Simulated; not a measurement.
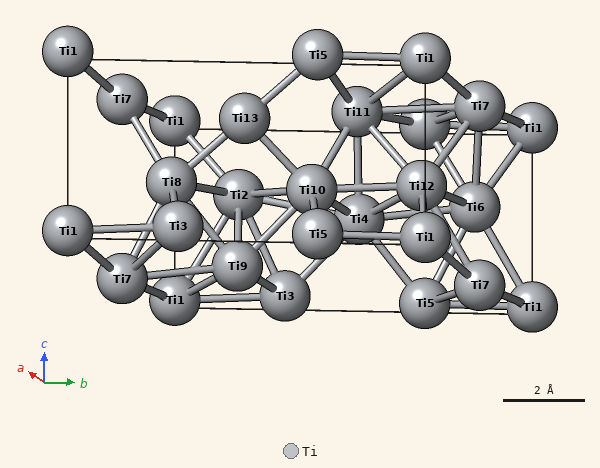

*The structure as given in the input (ball-and-stick view of the cell of the calculation, seen at an oblique angle; atoms are numbered from 1 in the order of the input).*

# Molecular dynamics of Ti (part 1 of 5)

- system: Ti (defect cell, 13 atoms in the cell)
- method: DFT PBEsol, scalar-relativistic, plane waves, PAW, no spin polarisation

One setting was made poor on purpose. It belongs to a series of runs on one base structure; here: dynamics from the start. Figures and captions count atoms from 1; the log counts them from 0 in places.

**Input file**
```yaml
crystal:
  lattice:
    - [5.9, 0.0, 0.0]
    - [-4.425, 7.664325, 0.0]
    - [0.0, 0.0, 4.6846]
  atoms:
    - { symbol: Ti, position: [0.00793632, 0.00239352, 0.03958539] }
    - { symbol: Ti, position: [0.16647441, 0.22896596, 0.57510056] }
    - { symbol: Ti, position: [0.01323984, 0.31205959, 0.07297668] }
    - { symbol: Ti, position: [0.21532583, 0.57934738, 0.43218998] }
    - { symbol: Ti, position: [0.03788228, 0.71043795, 0.03677364] }
    - { symbol: Ti, position: [0.1511392, 0.88427865, 0.53780687] }
    - { symbol: Ti, position: [0.51579265, 0.00737126, -0.03661956] }
    - { symbol: Ti, position: [0.62908033, 0.17913172, 0.46359557] }
    - { symbol: Ti, position: [0.45105383, 0.31001874, 0.0698606] }
    - { symbol: Ti, position: [0.65471948, 0.57932769, 0.42791] }
    - { symbol: Ti, position: [0.49951092, 0.65983617, -0.07382201] }
    - { symbol: Ti, position: [0.65683306, 0.88696181, 0.46108872] }
    - { symbol: Ti, position: [0.83308684, 0.44491397, 0.75070225] }
basis:
  ecutwfc: 420.0
kpoints:
  mp_grid: { grid: [2, 2, 2] }
hamiltonian:
  xc: pbesol
scf:
  occupations: { method: fermi_dirac, width: 0.15 }
  lower_state_search: "off"
  max_iter: 97
md:
  timestep: 3
  n_steps: 160
  ensemble: nvt_langevin
  temperature: 1200.0
  initial_velocities: maxwell_boltzmann
  seed: 46934
  friction: 0.5
```

Hardware: 1 thread of AMD EPYC (Zen 3), 24 GiB of memory available, shared host.

Run as:
```bash
dft run input.yaml --threads 1 --pin off --max-ram 3072MiB --backend cpu --events-out ev --progress --plain --runs-dir out
```

**What the program printed**
```
Warning: md: disabling space-group detection — thermal motion breaks the input geometry's symmetry, so no spatial operation reduces the k-mesh or symmetrises the density; time reversal is kept, so that k and −k are solved as one point where they differ and the mesh holds both, and exact exchange and, on two spinor components, a DFT+U term hold to it where the run has them: on two components no moment then forms, and a state that bears one, which a typed moment (crystal.atoms[].spin; refused beside efield: under a hybrid functional) reaches, can lie lower, under hf by electronvolts; crystal.symmetry.detect: false (a key that needs symmetry detection or time reversal refuses this as the deck is read) with time_reversal: false beside it drops time reversal too
band count auto-derived: 96 (N_el = 156.0; filled up to band 78; 94 by the electrons, moments and atoms)
Engine: dft, x86_64-unknown-linux-gnu
Pseudopotentials: kind: paw
Pseudopotential: Ti, paw, valence charge 12, recommended cutoff 420 eV (normal), Ti.paw
Functional definition: PBEsol
  exchange = pbesol_x
  correlation = pbesol_c
Crystal: 13 atoms, lattice volume = 211.835 Å³
Basis set: ecut = 420 eV, 4161 PW (Γ), exchange–correlation on 80×120×64 points (8 copies of the dense FFT grid, shifted against one another)
Bands: 96, of which v1, the nominal top of the filled ones, is band 78 counted from 1 (77 counted from 0)
Symmetry: 1 space group operations
k-points: 8
Non-local potential: Ti, projectors of the file, l = 0: 3, l = 1: 2, l = 2: 3, l = 3: 1
PAW form: soft (Blöchl's): semilocal exchange-correlation on the pseudo side does not see the compensation charge
PAW frozen core: Ti, regenerated for the run's functional, and the local potential with it (the file was generated under x = pbe(κ = 0.804, μ = 0.2195149727645171), c = pbe(β = 0.06672455060314922))
PAW one-centre angular grid: Ti, 590 points (default); XC on 64 Gauss nodes
Initial density: superposition of atomic densities (neutral atoms: chi_scale 0, normalization atom), corrected by the library's trained network
Initial wavefunctions: pseudopotential atomic-orbital guess
Functional: x = pbesol(κ = 0.804, μ = 0.12345679012345678), c = pbesol(β = 0.046)
SCF iter   1: F=—  HF=-32159.056257 eV  |F-HF|=—  |Δ(HF+E_count)|=         —  Δρ=1.03e-2  dr2=3.49e-1  ethr=1.77e-3  ⟨swp⟩=7.4  Hψ=3140  notcnv=0
preconditioner: auto → Kerker (q_TF=auto, 2.593 Å⁻¹)  [metal: Δε(μ)=0.014 eV  Ē_g=2.673 eV  σ=0.150 eV  W_gap=0.02  n_scr=64 (ndim 8)  ℏωp=18.4 eV  f_vac=0.000  D(μ)=14.63/eV (n_scr^D=160)]
SCF iter   2: F=—  HF=-32159.012734 eV  |F-HF|=—  |Δ(HF+E_count)|=   4.35e-2  Δρ=4.65e-3  dr2=7.29e-2  ethr=2.23e-4  ⟨swp⟩=1.1  Hψ=890  notcnv=0
SCF iter   3: F=—  HF=-32159.002178 eV  |F-HF|=—  |Δ(HF+E_count)|=   1.06e-2  Δρ=9.51e-4  dr2=2.07e-3  ethr=4.67e-5  ⟨swp⟩=2.0  Hψ=951  notcnv=0
SCF iter   4: F=—  HF=-32159.001888 eV  |F-HF|=—  |Δ(HF+E_count)|=   2.91e-4  Δρ=2.16e-4  dr2=1.23e-4  ethr=1.33e-6  ⟨swp⟩=2.0  Hψ=1041  notcnv=0
SCF iter   5: F=—  HF=-32159.001855 eV  |F-HF|=—  |Δ(HF+E_count)|=   3.30e-5  Δρ=4.48e-5  dr2=4.76e-6  ethr=7.86e-8  ⟨swp⟩=2.0  Hψ=1047  notcnv=0
SCF iter   6: F=—  HF=-32159.001860 eV  |F-HF|=—  |Δ(HF+E_count)|=   5.59e-6  Δρ=1.30e-5  dr2=4.17e-7  ethr=3.05e-9  ⟨swp⟩=2.0  Hψ=1017  notcnv=0
SCF iter   7: F=—  HF=-32159.001860 eV  |F-HF|=—  |Δ(HF+E_count)|=   9.18e-8  Δρ=3.65e-6  dr2=3.86e-8  ethr=2.67e-10  ⟨swp⟩=2.0  Hψ=1188  notcnv=0
SCF iter   8: F=-32159.001860 eV  HF=-32159.001860 eV  |F-HF|=1.40e-9  |Δ(HF+E_count)|=   5.89e-9  Δρ=9.17e-7  dr2=1.90e-9  ethr=8.33e-12  ⟨swp⟩=3.8  Hψ=2167  notcnv=0
SCF 1 converged in 8 iterations: F = -32159.001860 eV  dr2 = 1.90e-9
  greatest PAW one-centre occupation: 0.999 electrons in one spin orbital (limit 2), on the Ti atom at site 5 (counted from 0), in its partial waves of l = 0
md step     0: t =     0.00 fs  T =  1107.7 K  F+E_penalty+E_count = -32159.00186009 eV  E_kin = 1.861344 eV  (8 SCF iters)
Initial density: handed on by an earlier stage of this run
Initial wavefunctions: those handed on with the density
iter 1 solved again at ethr=4.71e-5 eV; its pass at ethr=3.10e-3 eV (dr2=7.35e-2 eV) is discarded
SCF iter   1: F=—  HF=-32158.995385 eV  |F-HF|=—  |Δ(HF+E_count)|=         —  Δρ=3.68e-3  dr2=7.44e-2  ethr=4.71e-5  ⟨swp⟩=1.4  Hψ=3741  notcnv=0
preconditioner: auto → Kerker (q_TF=auto, 2.593 Å⁻¹)  [metal: Δε(μ)=0.028 eV  Ē_g=2.642 eV  σ=0.150 eV  W_gap=0.05  n_scr=64 (ndim 8)  ℏωp=18.4 eV  f_vac=0.000  D(μ)=15.05/eV (n_scr^D=168)]
SCF iter   2: F=—  HF=-32158.989932 eV  |F-HF|=—  |Δ(HF+E_count)|=   5.45e-3  Δρ=1.62e-3  dr2=1.52e-2  ethr=4.71e-5  ⟨swp⟩=1.0  Hψ=768  notcnv=0
SCF iter   3: F=—  HF=-32158.988033 eV  |F-HF|=—  |Δ(HF+E_count)|=   1.90e-3  Δρ=3.09e-4  dr2=3.68e-4  ethr=9.77e-6  ⟨swp⟩=2.0  Hψ=840  notcnv=0
SCF iter   4: F=—  HF=-32158.987952 eV  |F-HF|=—  |Δ(HF+E_count)|=   8.12e-5  Δρ=6.88e-5  dr2=1.51e-5  ethr=2.36e-7  ⟨swp⟩=2.0  Hψ=1076  notcnv=0
SCF iter   5: F=—  HF=-32158.987949 eV  |F-HF|=—  |Δ(HF+E_count)|=   2.73e-6  Δρ=1.87e-5  dr2=1.12e-6  ethr=9.68e-9  ⟨swp⟩=2.0  Hψ=1022  notcnv=0
SCF iter   6: F=—  HF=-32158.987939 eV  |F-HF|=—  |Δ(HF+E_count)|=   9.81e-6  Δρ=5.59e-6  dr2=9.28e-8  ethr=7.17e-10  ⟨swp⟩=2.0  Hψ=995  notcnv=0
SCF iter   7: F=-32158.987939 eV  HF=-32158.987939 eV  |F-HF|=6.82e-9  |Δ(HF+E_count)|=   1.62e-8  Δρ=1.48e-6  dr2=8.50e-9  ethr=8.33e-12  ⟨swp⟩=4.0  Hψ=2331  notcnv=0
SCF 2 converged in 7 iterations: F = -32158.987939 eV  dr2 = 8.50e-9
md step     1: t =     3.00 fs  T =  1172.7 K  F+E_penalty+E_count = -32158.98793908 eV  E_kin = 1.970652 eV  (7 SCF iters)
[... from here on the SCF iterations and repeated set-up lines of each step are left out, up to the last step ...]
SCF 3 converged in 7 iterations: F = -32158.968072 eV  dr2 = 8.49e-9
md step     2: t =     6.00 fs  T =  1645.6 K  F+E_penalty+E_count = -32158.96807246 eV  E_kin = 2.765188 eV  (7 SCF iters)
md step     3: t =     9.00 fs  T =  1349.4 K  F+E_penalty+E_count = -32158.94917382 eV  E_kin = 2.267494 eV  (7 SCF iters)
md step     4: t =    12.00 fs  T =  1558.9 K  F+E_penalty+E_count = -32158.90432601 eV  E_kin = 2.619526 eV  (7 SCF iters)
md step     5: t =    15.00 fs  T =  1081.9 K  F+E_penalty+E_count = -32158.85910580 eV  E_kin = 1.818082 eV  (7 SCF iters)
md step     6: t =    18.00 fs  T =   859.0 K  F+E_penalty+E_count = -32158.83634144 eV  E_kin = 1.443459 eV  (7 SCF iters)
md step     7: t =    21.00 fs  T =   870.4 K  F+E_penalty+E_count = -32158.82349772 eV  E_kin = 1.462651 eV  (7 SCF iters)
md step     8: t =    24.00 fs  T =  1502.0 K  F+E_penalty+E_count = -32158.76652631 eV  E_kin = 2.523968 eV  (7 SCF iters)
md step     9: t =    27.00 fs  T =  1369.7 K  F+E_penalty+E_count = -32158.71215442 eV  E_kin = 2.301564 eV  (7 SCF iters)
md step    10: t =    30.00 fs  T =  1021.7 K  F+E_penalty+E_count = -32158.71821792 eV  E_kin = 1.716864 eV  (8 SCF iters)
md step    11: t =    33.00 fs  T =  1430.4 K  F+E_penalty+E_count = -32158.72577747 eV  E_kin = 2.403557 eV  (7 SCF iters)
md step    12: t =    36.00 fs  T =  1252.4 K  F+E_penalty+E_count = -32158.72691742 eV  E_kin = 2.104468 eV  (8 SCF iters)
md step    13: t =    39.00 fs  T =   854.6 K  F+E_penalty+E_count = -32158.73495279 eV  E_kin = 1.435984 eV  (7 SCF iters)
md step    14: t =    42.00 fs  T =  1144.0 K  F+E_penalty+E_count = -32158.73358008 eV  E_kin = 1.922348 eV  (7 SCF iters)
md step    15: t =    45.00 fs  T =  1116.3 K  F+E_penalty+E_count = -32158.69488545 eV  E_kin = 1.875864 eV  (7 SCF iters)
md step    16: t =    48.00 fs  T =   932.3 K  F+E_penalty+E_count = -32158.64609383 eV  E_kin = 1.566678 eV  (7 SCF iters)
md step    17: t =    51.00 fs  T =  1615.2 K  F+E_penalty+E_count = -32158.57633310 eV  E_kin = 2.714067 eV  (7 SCF iters)
md step    18: t =    54.00 fs  T =   636.4 K  F+E_penalty+E_count = -32158.51800387 eV  E_kin = 1.069452 eV  (7 SCF iters)
md step    19: t =    57.00 fs  T =  1197.4 K  F+E_penalty+E_count = -32158.50377917 eV  E_kin = 2.012072 eV  (7 SCF iters)
md step    20: t =    60.00 fs  T =  1342.3 K  F+E_penalty+E_count = -32158.47178929 eV  E_kin = 2.255614 eV  (8 SCF iters)
md step    21: t =    63.00 fs  T =  1773.8 K  F+E_penalty+E_count = -32158.47591461 eV  E_kin = 2.980595 eV  (8 SCF iters)
md step    22: t =    66.00 fs  T =  1831.1 K  F+E_penalty+E_count = -32158.48924893 eV  E_kin = 3.076989 eV  (7 SCF iters)
md step    23: t =    69.00 fs  T =   806.8 K  F+E_penalty+E_count = -32158.46034535 eV  E_kin = 1.355709 eV  (7 SCF iters)
md step    24: t =    72.00 fs  T =   900.5 K  F+E_penalty+E_count = -32158.38605180 eV  E_kin = 1.513114 eV  (7 SCF iters)
md step    25: t =    75.00 fs  T =   908.8 K  F+E_penalty+E_count = -32158.31964288 eV  E_kin = 1.527135 eV  (7 SCF iters)
md step    26: t =    78.00 fs  T =  1282.9 K  F+E_penalty+E_count = -32158.28401628 eV  E_kin = 2.155773 eV  (7 SCF iters)
md step    27: t =    81.00 fs  T =  1298.3 K  F+E_penalty+E_count = -32158.27869508 eV  E_kin = 2.181580 eV  (7 SCF iters)
md step    28: t =    84.00 fs  T =  1530.9 K  F+E_penalty+E_count = -32158.24405693 eV  E_kin = 2.572507 eV  (8 SCF iters)
md step    29: t =    87.00 fs  T =   838.8 K  F+E_penalty+E_count = -32158.20621095 eV  E_kin = 1.409468 eV  (7 SCF iters)
md step    30: t =    90.00 fs  T =  1029.7 K  F+E_penalty+E_count = -32158.23771758 eV  E_kin = 1.730332 eV  (7 SCF iters)
md step    31: t =    93.00 fs  T =  1044.1 K  F+E_penalty+E_count = -32158.25290662 eV  E_kin = 1.754519 eV  (7 SCF iters)
md step    32: t =    96.00 fs  T =  1011.6 K  F+E_penalty+E_count = -32158.22920544 eV  E_kin = 1.699914 eV  (7 SCF iters)
md step    33: t =    99.00 fs  T =  1451.1 K  F+E_penalty+E_count = -32158.18037933 eV  E_kin = 2.438478 eV  (7 SCF iters)
md step    34: t =   102.00 fs  T =   989.3 K  F+E_penalty+E_count = -32158.12555701 eV  E_kin = 1.662418 eV  (7 SCF iters)
md step    35: t =   105.00 fs  T =  1268.7 K  F+E_penalty+E_count = -32158.11375530 eV  E_kin = 2.131905 eV  (7 SCF iters)
md step    36: t =   108.00 fs  T =  1214.0 K  F+E_penalty+E_count = -32158.14477315 eV  E_kin = 2.039971 eV  (7 SCF iters)
md step    37: t =   111.00 fs  T =  2023.8 K  F+E_penalty+E_count = -32158.22847630 eV  E_kin = 3.400700 eV  (8 SCF iters)
md step    38: t =   114.00 fs  T =  1041.8 K  F+E_penalty+E_count = -32158.29731829 eV  E_kin = 1.750666 eV  (7 SCF iters)
md step    39: t =   117.00 fs  T =  1267.7 K  F+E_penalty+E_count = -32158.30916499 eV  E_kin = 2.130149 eV  (8 SCF iters)
md step    40: t =   120.00 fs  T =  1028.6 K  F+E_penalty+E_count = -32158.27965278 eV  E_kin = 1.728384 eV  (8 SCF iters)
md step    41: t =   123.00 fs  T =  1184.4 K  F+E_penalty+E_count = -32158.23109479 eV  E_kin = 1.990188 eV  (7 SCF iters)
md step    42: t =   126.00 fs  T =   899.7 K  F+E_penalty+E_count = -32158.22397100 eV  E_kin = 1.511902 eV  (7 SCF iters)
md step    43: t =   129.00 fs  T =  1250.8 K  F+E_penalty+E_count = -32158.21127635 eV  E_kin = 2.101747 eV  (8 SCF iters)
md step    44: t =   132.00 fs  T =  1399.7 K  F+E_penalty+E_count = -32158.20152482 eV  E_kin = 2.352059 eV  (7 SCF iters)
md step    45: t =   135.00 fs  T =  1651.2 K  F+E_penalty+E_count = -32158.20372448 eV  E_kin = 2.774679 eV  (7 SCF iters)
md step    46: t =   138.00 fs  T =  1512.9 K  F+E_penalty+E_count = -32158.19691104 eV  E_kin = 2.542287 eV  (7 SCF iters)
md step    47: t =   141.00 fs  T =   937.1 K  F+E_penalty+E_count = -32158.20245142 eV  E_kin = 1.574658 eV  (7 SCF iters)
md step    48: t =   144.00 fs  T =  1240.2 K  F+E_penalty+E_count = -32158.19988940 eV  E_kin = 2.084002 eV  (7 SCF iters)
md step    49: t =   147.00 fs  T =  1317.8 K  F+E_penalty+E_count = -32158.21827191 eV  E_kin = 2.214385 eV  (7 SCF iters)
md step    50: t =   150.00 fs  T =  1281.8 K  F+E_penalty+E_count = -32158.19017733 eV  E_kin = 2.153956 eV  (8 SCF iters)
md step    51: t =   153.00 fs  T =  1630.8 K  F+E_penalty+E_count = -32158.12896279 eV  E_kin = 2.740317 eV  (8 SCF iters)
md step    52: t =   156.00 fs  T =  1370.2 K  F+E_penalty+E_count = -32158.08078228 eV  E_kin = 2.302462 eV  (7 SCF iters)
md step    53: t =   159.00 fs  T =  1130.7 K  F+E_penalty+E_count = -32158.07027008 eV  E_kin = 1.900063 eV  (7 SCF iters)
md step    54: t =   162.00 fs  T =  1271.4 K  F+E_penalty+E_count = -32158.11761567 eV  E_kin = 2.136414 eV  (7 SCF iters)
md step    55: t =   165.00 fs  T =  1697.5 K  F+E_penalty+E_count = -32158.16216111 eV  E_kin = 2.852487 eV  (7 SCF iters)
md step    56: t =   168.00 fs  T =  1398.4 K  F+E_penalty+E_count = -32158.15720799 eV  E_kin = 2.349784 eV  (7 SCF iters)
md step    57: t =   171.00 fs  T =  1548.8 K  F+E_penalty+E_count = -32158.14086817 eV  E_kin = 2.602625 eV  (7 SCF iters)
md step    58: t =   174.00 fs  T =  1242.2 K  F+E_penalty+E_count = -32158.15381200 eV  E_kin = 2.087408 eV  (7 SCF iters)
md step    59: t =   177.00 fs  T =  1293.3 K  F+E_penalty+E_count = -32158.19802202 eV  E_kin = 2.173302 eV  (8 SCF iters)
md step    60: t =   180.00 fs  T =  1274.2 K  F+E_penalty+E_count = -32158.24011766 eV  E_kin = 2.141222 eV  (7 SCF iters)
md step    61: t =   183.00 fs  T =   944.4 K  F+E_penalty+E_count = -32158.24106358 eV  E_kin = 1.586917 eV  (7 SCF iters)
md step    62: t =   186.00 fs  T =   893.8 K  F+E_penalty+E_count = -32158.21993057 eV  E_kin = 1.501922 eV  (7 SCF iters)
md step    63: t =   189.00 fs  T =  1365.2 K  F+E_penalty+E_count = -32158.18368395 eV  E_kin = 2.294042 eV  (7 SCF iters)
md step    64: t =   192.00 fs  T =  1083.1 K  F+E_penalty+E_count = -32158.14229756 eV  E_kin = 1.820031 eV  (7 SCF iters)
md step    65: t =   195.00 fs  T =  1160.5 K  F+E_penalty+E_count = -32158.16102991 eV  E_kin = 1.950153 eV  (7 SCF iters)
md step    66: t =   198.00 fs  T =  1811.4 K  F+E_penalty+E_count = -32158.19735153 eV  E_kin = 3.043780 eV  (8 SCF iters)
md step    67: t =   201.00 fs  T =  1967.0 K  F+E_penalty+E_count = -32158.21453817 eV  E_kin = 3.305350 eV  (7 SCF iters)
md step    68: t =   204.00 fs  T =  1288.4 K  F+E_penalty+E_count = -32158.21761491 eV  E_kin = 2.164936 eV  (7 SCF iters)
md step    69: t =   207.00 fs  T =  1315.1 K  F+E_penalty+E_count = -32158.21343711 eV  E_kin = 2.209867 eV  (8 SCF iters)
md step    70: t =   210.00 fs  T =  1643.5 K  F+E_penalty+E_count = -32158.20198971 eV  E_kin = 2.761702 eV  (8 SCF iters)
md step    71: t =   213.00 fs  T =  1110.0 K  F+E_penalty+E_count = -32158.21439382 eV  E_kin = 1.865198 eV  (7 SCF iters)
md step    72: t =   216.00 fs  T =  1467.8 K  F+E_penalty+E_count = -32158.27137436 eV  E_kin = 2.466471 eV  (8 SCF iters)
md step    73: t =   219.00 fs  T =  1240.8 K  F+E_penalty+E_count = -32158.27385019 eV  E_kin = 2.085024 eV  (7 SCF iters)
md step    74: t =   222.00 fs  T =  1282.9 K  F+E_penalty+E_count = -32158.23866013 eV  E_kin = 2.155756 eV  (7 SCF iters)
md step    75: t =   225.00 fs  T =  1578.9 K  F+E_penalty+E_count = -32158.18368710 eV  E_kin = 2.653159 eV  (8 SCF iters)
md step    76: t =   228.00 fs  T =  1253.8 K  F+E_penalty+E_count = -32158.12074955 eV  E_kin = 2.106862 eV  (7 SCF iters)
md step    77: t =   231.00 fs  T =  1234.1 K  F+E_penalty+E_count = -32158.08705962 eV  E_kin = 2.073804 eV  (7 SCF iters)
md step    78: t =   234.00 fs  T =  1798.0 K  F+E_penalty+E_count = -32158.07757484 eV  E_kin = 3.021304 eV  (8 SCF iters)
md step    79: t =   237.00 fs  T =  1128.3 K  F+E_penalty+E_count = -32158.07109102 eV  E_kin = 1.895918 eV  (8 SCF iters)
md step    80: t =   240.00 fs  T =  1468.6 K  F+E_penalty+E_count = -32158.13280692 eV  E_kin = 2.467871 eV  (8 SCF iters)
md step    81: t =   243.00 fs  T =  1185.4 K  F+E_penalty+E_count = -32158.16076143 eV  E_kin = 1.992004 eV  (7 SCF iters)
md step    82: t =   246.00 fs  T =   954.3 K  F+E_penalty+E_count = -32158.10933168 eV  E_kin = 1.603530 eV  (7 SCF iters)
md step    83: t =   249.00 fs  T =  1248.5 K  F+E_penalty+E_count = -32158.07168321 eV  E_kin = 2.098031 eV  (7 SCF iters)
md step    84: t =   252.00 fs  T =  1310.3 K  F+E_penalty+E_count = -32158.07404292 eV  E_kin = 2.201777 eV  (7 SCF iters)
```

Cost: the PBEsol dynamics run behind this (13 atoms in its input) needed 16 min (wall time) on one thread of AMD EPYC 7B13 (Zen 3). The machine was shared, so the time is rough. The program was a development build.
